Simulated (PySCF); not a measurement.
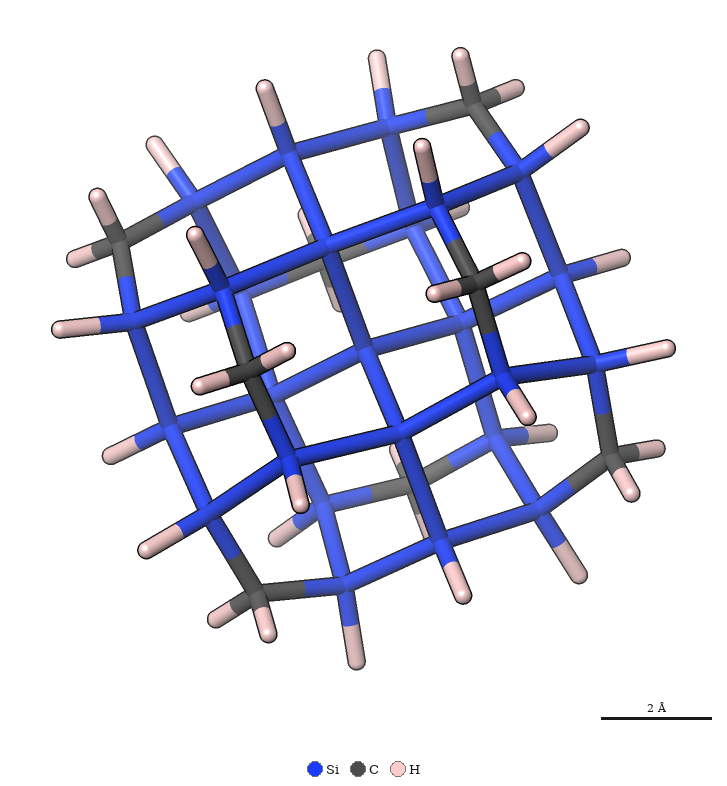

**Figure 1.** The structure (stick view, seen on its broad side). Bond lengths as drawn: C–H 1.09 Å, C–Si 1.92 Å, H–Si 1.48 to 1.49 Å and Si–Si 2.33 to 2.44 Å.

**Run report: C8H36Si25, NMR shielding calculation**

The run: NMR shielding calculation of C8H36Si25. Method and program: GIAO KT3/pcSseg-1 NMR shielding, non-relativistic, gas phase (PySCF 2.14.0).

The geometry comes from this level: GFN2-xTB. Figures and captions count atoms from 1; the log counts them from 0 in places.

## The input
```
{"job": {"kind": "nmr", "xc": "KT3", "basis": "pcSseg-1", "pop": false}, "charge": 0, "multiplicity": 1}
Si    -2.638005     0.289229    -2.676389
Si    -0.297686    -2.712368    -2.712640
Si    -1.049775    -1.336096     4.026923
Si    -2.639174    -0.288378     2.675547
Si     0.298275    -2.712304     2.712764
Si    -2.638274    -2.675895     0.288926
Si    -0.000007     0.000671     0.000462
Si    -1.582624    -1.308291    -1.309373
Si    -1.048808    -4.026934     1.336986
Si     0.298009     2.713501    -2.712679
Si    -1.048756     1.337418    -4.026840
Si    -0.297571     2.713235     2.713705
Si    -2.638248     2.676469    -0.289502
Si    -1.048577     4.027710    -1.336811
Si    -1.583014     1.308682     1.308955
Si     2.639184    -0.287936    -2.675442
Si     1.050191    -1.336232    -4.026632
Si     2.638596     0.289356     2.676763
Si     2.639024    -2.675975    -0.288385
Si     1.049496    -4.026385    -1.337133
Si     1.582634    -1.308941     1.309607
Si     1.049063     1.337142     4.027531
Si     2.638936     2.676240     0.289193
Si     1.583678     1.309311    -1.308687
Si     1.048912     4.027518     1.336973
C     -3.539515     1.572485    -1.572806
H     -4.088493     2.240274    -2.239958
H     -4.311137     1.027060    -1.026872
C      0.000678     0.000577    -4.916009
H     -0.677066    -0.537694    -5.582737
H      0.678944     0.538470    -5.582512
C     -3.540096    -1.571944     1.572065
H     -4.088920    -2.239530     2.239628
H     -4.311274    -1.025535     1.026414
C      0.000252    -4.915810    -0.000173
H      0.677620    -5.582398     0.538712
H     -0.677884    -5.582360    -0.538157
C      3.540447     1.572668     1.572850
H      4.088787     2.240563     2.240636
H      4.311749     1.026576     1.026864
C      3.540132    -1.571987    -1.571953
H      4.090127    -2.239299    -2.238823
H      4.311843    -1.026431    -1.026322
C     -0.000135     0.000323     4.916677
H     -0.678703     0.538544     5.582683
H      0.678224    -0.538075     5.582741
C      0.000110     4.916743     0.000016
H      0.678504     5.582919    -0.537930
H     -0.677714     5.583053     0.538518
H     -3.744373    -0.312140    -3.465851
H     -1.189446    -3.548566    -3.549048
H     -1.669150    -2.071052     5.160142
H     -3.745089     0.313017     3.465528
H      1.190032    -3.548724     3.549255
H     -3.745018    -3.465274    -0.313160
H     -1.668914    -5.159600     2.071378
H      1.190585     3.549512    -3.548617
H     -1.667898     2.071604    -5.160125
H     -1.189919     3.549505     3.549284
H     -3.745172     3.466332     0.312490
H     -1.668062     5.160412    -2.070953
H      3.745574     0.312915    -3.465101
H      1.669645    -2.071050    -5.160045
H      3.745190    -0.312560     3.466378
H      3.745462    -3.465762     0.313087
H      1.669020    -5.159897    -2.071002
H      1.668481     2.071422     5.160254
H      3.745306     3.466155    -0.312244
H      1.668964     5.160831     2.072016
```

The first line tells a small driver script what to run in PySCF; the rest is the geometry in Å.

Command:
```bash
OMP_NUM_THREADS=4 python <driver script> task.json out
```

## Output
```
start: PBE on a coarse grid of 66446 points
cycle   1  E = -7559.3115127225  dE =  3.019e+00  |g| = 1.293e+00  |ddm| = 9.249e+00
cycle   2  E = -7558.2991212240  dE =  1.012e+00  |g| = 2.201e+00  |ddm| = 4.021e+00
cycle   3  E = -7559.7196604329  dE = -1.421e+00  |g| = 2.351e-01  |ddm| = 3.229e+00
cycle   4  E = -7559.7326182682  dE = -1.296e-02  |g| = 1.419e-01  |ddm| = 8.288e-01
cycle   5  E = -7559.7398886961  dE = -7.270e-03  |g| = 4.260e-02  |ddm| = 3.986e-01
cycle   6  E = -7559.7401632361  dE = -2.745e-04  |g| = 3.175e-02  |ddm| = 1.617e-01
cycle   7  E = -7559.7404810808  dE = -3.178e-04  |g| = 8.289e-03  |ddm| = 8.854e-02
final grid: 509707 points
cycle   8  E = -7627.2601433256  dE = -1.541e-01  |g| = 6.038e-01  |ddm| = 1.916e+00
cycle   9  E = -7627.2738327027  dE = -1.369e-02  |g| = 2.823e-01  |ddm| = 9.346e-01
cycle  10  E = -7627.2770165516  dE = -3.184e-03  |g| = 8.302e-02  |ddm| = 4.866e-01
cycle  11  E = -7627.2794251688  dE = -2.409e-03  |g| = 1.631e-02  |ddm| = 2.154e-01
cycle  12  E = -7627.2795074371  dE = -8.227e-05  |g| = 4.932e-03  |ddm| = 4.386e-02
cycle  13  E = -7627.2795229151  dE = -1.548e-05  |g| = 9.569e-04  |ddm| = 1.256e-02
cycle  14  E = -7627.2795213753  dE =  1.540e-06  |g| = 5.428e-04  |ddm| = 2.466e-03
cycle  15  E = -7627.2795157257  dE =  5.650e-06  |g| = 1.492e-04  |ddm| = 1.266e-03
cycle  16  E = -7627.2795172155  dE = -1.490e-06  |g| = 3.614e-05  |ddm| = 3.682e-04
converged SCF energy = -7627.2795172155

GIAO shielding tensors (ppm)
atom      isotropic    diamagn.    paramagn.     s11        s22        s33       span
  0 Si     419.491     881.238    -461.747    394.481    418.996    444.997     50.516
  1 Si     471.020     883.318    -412.298    461.883    474.761    476.416     14.533
  2 Si     429.854     881.938    -452.084    403.198    422.481    463.883     60.685
  3 Si     419.429     881.249    -461.820    394.441    418.807    445.039     50.599
  4 Si     471.007     883.322    -412.315    461.889    474.777    476.353     14.464
  5 Si     419.337     881.251    -461.914    394.351    418.852    444.808     50.457
  6 Si     445.813     874.895    -429.082    397.404    469.922    470.114     72.710
  7 Si     458.879     879.903    -421.024    433.922    441.978    500.736     66.815
  8 Si     429.862     881.947    -452.084    403.272    422.430    463.885     60.614
  9 Si     471.037     883.318    -412.281    461.921    474.807    476.384     14.463
 10 Si     429.950     881.930    -451.980    403.281    422.589    463.980     60.699
 11 Si     470.962     883.328    -412.366    461.846    474.723    476.317     14.471
 12 Si     419.329     881.235    -461.906    394.340    418.741    444.905     50.565
 13 Si     429.963     881.944    -451.982    403.297    422.602    463.989     60.692
 14 Si     458.867     879.905    -421.038    433.976    441.989    500.637     66.661
 15 Si     419.476     881.234    -461.758    394.465    418.961    445.003     50.538
 16 Si     429.855     881.930    -452.075    403.238    422.457    463.871     60.633
 17 Si     419.369     881.242    -461.873    394.338    418.854    444.913     50.575
 18 Si     419.368     881.236    -461.868    394.371    418.858    444.875     50.504
 19 Si     429.909     881.928    -452.020    403.262    422.603    463.860     60.598
 20 Si     458.821     879.913    -421.092    433.842    441.983    500.640     66.798
 21 Si     429.947     881.944    -451.998    403.322    422.536    463.982     60.660
 22 Si     419.390     881.240    -461.850    394.388    418.819    444.963     50.575
 23 Si     458.882     879.905    -421.023    433.967    442.017    500.662     66.695
 24 Si     429.818     881.937    -452.119    403.195    422.387    463.872     60.677
 25 C      184.309     254.041     -69.732    174.580    187.797    190.551     15.971
 26 H       31.173      27.563       3.609     25.778     28.298     39.442     13.664
 27 H       30.867      31.763      -0.897     27.858     27.917     36.825      8.967
 28 C      185.997     252.154     -66.158    178.609    186.983    192.397     13.788
 29 H       31.047      28.043       3.004     25.929     28.578     38.634     12.705
 30 H       31.047      28.040       3.006     25.929     28.578     38.632     12.703
 31 C      184.301     254.063     -69.762    174.530    187.806    190.567     16.037
 32 H       31.171      27.569       3.602     25.777     28.297     39.439     13.663
 33 H       30.864      31.764      -0.900     27.856     27.917     36.819      8.963
 34 C      186.008     252.154     -66.146    178.604    187.011    192.409     13.805
 35 H       31.048      28.044       3.004     25.930     28.580     38.634     12.703
 36 H       31.048      28.043       3.005     25.930     28.579     38.634     12.704
 37 C      184.264     254.071     -69.807    174.499    187.782    190.510     16.011
 38 H       31.167      27.569       3.598     25.775     28.295     39.431     13.656
 39 H       30.860      31.762      -0.902     27.853     27.914     36.815      8.962
 40 C      184.331     254.013     -69.683    174.641    187.759    190.591     15.950
 41 H       31.175      27.559       3.616     25.779     28.296     39.450     13.670
 42 H       30.870      31.761      -0.892     27.860     27.920     36.829      8.969
 43 C      185.982     252.214     -66.232    178.533    186.975    192.438     13.904
 44 H       31.043      28.050       2.993     25.927     28.578     38.625     12.698
 45 H       31.044      28.053       2.991     25.928     28.576     38.627     12.699
 46 C      186.037     252.189     -66.151    178.620    187.027    192.465     13.844
 47 H       31.048      28.045       3.003     25.930     28.581     38.634     12.705
 48 H       31.048      28.045       3.003     25.927     28.581     38.637     12.709
 49 H       26.714      31.349      -4.636     22.916     24.322     32.903      9.988
 50 H       27.542      33.155      -5.613     23.803     24.445     34.379     10.575
 51 H       26.995      31.346      -4.350     22.397     24.918     33.671     11.274
 52 H       26.714      31.359      -4.645     22.919     24.322     32.903      9.984
 53 H       27.540      33.156      -5.616     23.802     24.443     34.374     10.572
 54 H       26.707      31.344      -4.637     22.913     24.316     32.892      9.980
 55 H       26.999      31.356      -4.357     22.401     24.920     33.677     11.276
 56 H       27.542      33.151      -5.609     23.803     24.444     34.379     10.576
 57 H       26.999      31.339      -4.340     22.398     24.920     33.679     11.282
 58 H       27.544      33.162      -5.618     23.804     24.448     34.380     10.575
 59 H       26.705      31.341      -4.637     22.911     24.314     32.889      9.978
 60 H       27.003      31.352      -4.349     22.401     24.924     33.683     11.282
 61 H       26.715      31.351      -4.636     22.918     24.322     32.904      9.987
 62 H       26.994      31.338      -4.344     22.396     24.916     33.670     11.275
 63 H       26.708      31.347      -4.639     22.913     24.318     32.894      9.981
 64 H       26.711      31.348      -4.637     22.915     24.320     32.898      9.983
 65 H       26.997      31.339      -4.342     22.396     24.919     33.675     11.279
 66 H       27.002      31.351      -4.350     22.402     24.921     33.682     11.280
 67 H       26.710      31.349      -4.638     22.915     24.319     32.897      9.982
 68 H       26.990      31.334      -4.344     22.393     24.913     33.665     11.272
```

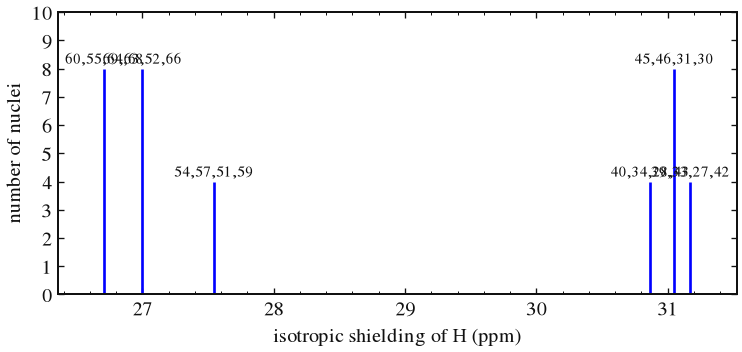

**Figure 2.** Isotropic shieldings of the hydrogen nuclei in this fixed geometry, labelled by atom number; shielding grows to the right, so chemical shift grows to the left. The least shielded is H60 (26.7 ppm), the most shielded H42 (31.2 ppm).

## Summary

```csv
quantity,value
outcome,converged
total energy,−7627.279517 hartree
HOMO,−5.83 eV
LUMO,−2.40 eV
dipole moment,0.01 D
"isotropic shielding, Si",419.3 to 471.0 ppm
"isotropic shielding, C",184.3 to 186.0 ppm
"isotropic shielding, H",26.7 to 31.2 ppm
hardware,"4 CPU threads, shared host"
wall time,64 s (CPU time 3.6 min)
peak memory,2.6 GiB
```

Hardware used: 4 threads of Intel Xeon 6975P-C. The machine was shared with other jobs.
